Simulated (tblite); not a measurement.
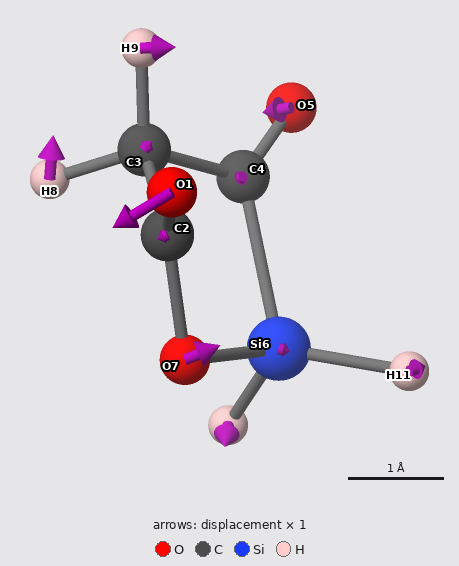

A relaxation of C3H4O3Si. The starting structure is drawn; purple arrows show the displacements, at their true length. The two geometries are superimposed by the best rigid fit.

Style: ball-and-stick. Shown from a free direction.

Method: GFN2-xTB geometry optimisation, gas phase (tblite 0.8.0). 

Which element moves most?

Oxygen: up to 0.74 Å, against 0.48 Å for hydrogen.

Describe the change and its energy.

An O atom moves most after the best rigid fit: 0.74 Å. Largest moves by element: O 0.74 Å, H 0.48 Å, C 0.12 Å, Si 0.12 Å. Near-neighbour distances that change, for instance: O–Si 1.760 → 1.654 Å, C–O 1.286 → 1.192 Å, C–Si 1.876 → 1.931 Å, C–C 1.468 → 1.515 Å. Among the angles between lasting bonds that change: C–O–Si 104.6° → 119.5°, C–C–O 130.4° → 123.9°, O–C–O 126.7° → 121.7°. Groups turn about C–C by about 40°, C–O by about 35°, C–C by about 25°. Over 64 geometry steps the energy falls by 19.6 kcal/mol.

The GFN2-xTB geometry optimisation behind this (11 atoms in its input) took 0.53 s (wall time) on one thread of Arm Neoverse N1, with a peak memory of 0.18 GiB. The host was shared, so the time is rough.
